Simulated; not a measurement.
CH5FOSi2

Input

```
crystal:
  periodic: [false, false, false]
  atoms:
    - { symbol: F, position_ang: [-0.989, -2.5446, -0.1414] }
    - { symbol: C, position_ang: [-0.3112, -1.406, 0.2006] }
    - { symbol: Si, position_ang: [-0.3525, -0.188, -1.2266] }
    - { symbol: O, position_ang: [0.8191, 0.983, -1.1247] }
    - { symbol: Si, position_ang: [1.0602, 1.8386, 0.1346] }
    - { symbol: H, position_ang: [0.7048, -1.7288, 0.4326] }
    - { symbol: H, position_ang: [-0.7287, -0.9829, 1.1109] }
    - { symbol: H, position_ang: [-1.6286, 0.4456, -1.3652] }
    - { symbol: H, position_ang: [0.63652, 3.27976, -0.07822] }
    - { symbol: H, position_ang: [2.47805, 1.90055, 0.63318] }
basis:
  gaussian: { orbitals: "6-31G" }
hamiltonian:
  xc: pbe
relax:
  f_tol: 0.015
  max_steps: 40
output:
  orbitals: {}
```

Command:

```sh
dft run input.yaml --threads 1 --pin off --max-ram 2048MiB --backend cpu --events-out ev --progress --plain --runs-dir out
```

The fields are those of the relaxed geometry.

Theory: RKS PBE/6-31G.

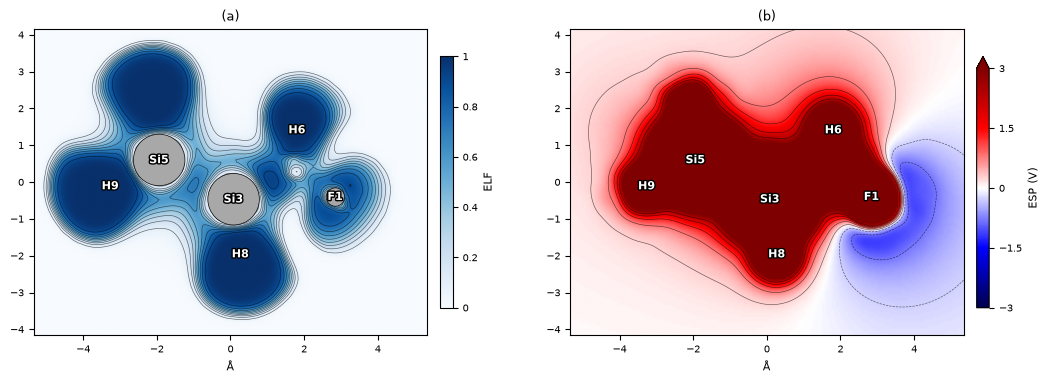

Figure 1. (a) ELF; (b) molecular electrostatic potential on the plane of atoms Si5, Si3 and H8. Grey discs cover the atomic cores in the ELF map.

**Interpret the plot.**

Atoms in the plane: F, Si and H.
Si–Si (2.29 Å): the ELF peaks at about 0.75 between the atoms.
Si–H (1.51 Å): the ELF climbs to about 1 towards the hydrogen, as it does in any bond to H.
The ELF also peaks beside F1, away from the bonds: lone-pair regions.
In this plane, outside the dense part of the molecule, the potential is most negative (−1.1 V) near F1.

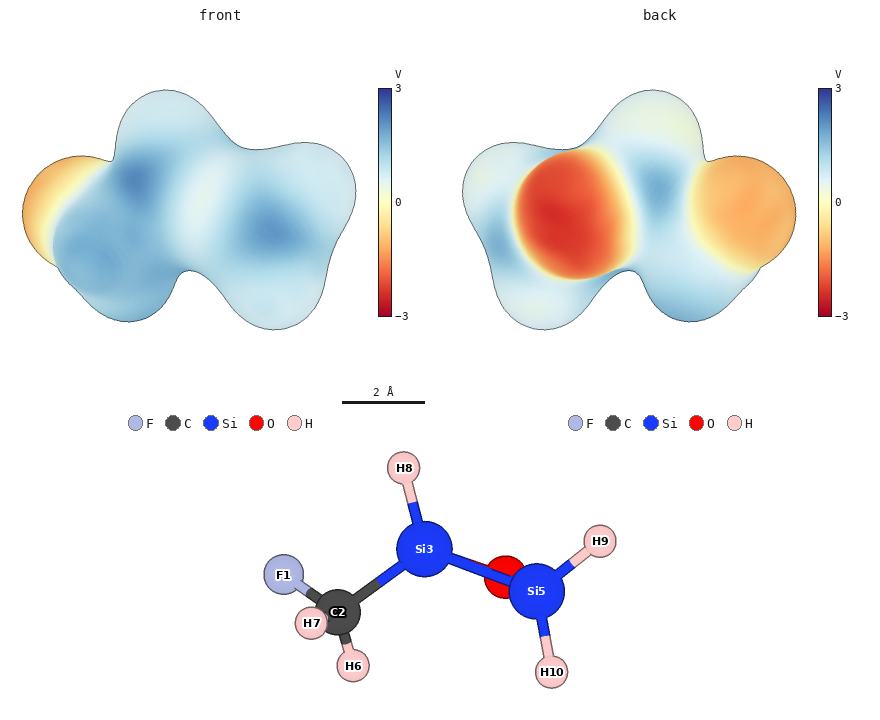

Figure 2. The electrostatic potential painted on the density surface at 0.004 e/bohr³, seen from the front and from behind; the colour scale runs from red (negative) to blue (positive). The bare structure is drawn below in the same view.

**Describe the electrostatic potential map.**

The most negative region (about −2.4 V) lies over O4, the most positive (about +2.0 V) over Si3 and Si5. O4 is a likely acceptor of a hydrogen bond.

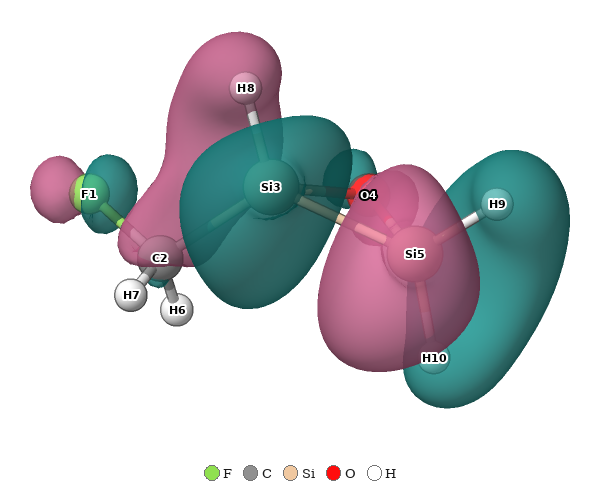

Figure 3. The LUMO at ±0.08 Å⁻³ᐟ² (teal and pink are the two phases), seen at a tilt.

**Where does this orbital lie, and at what energy?**

Its weight (Hirshfeld) is mainly on Si5 (about 45 %) and Si3 (about 30 %). Its energy is −1.94 eV.

Run time: the PBE/6-31G relaxation behind this (10 atoms in its input) took 56 s of wall time on one thread of Intel Xeon Platinum 8488C (Sapphire Rapids), with a peak memory of 0.17 GiB. The host was shared with other jobs. The program was a development build.
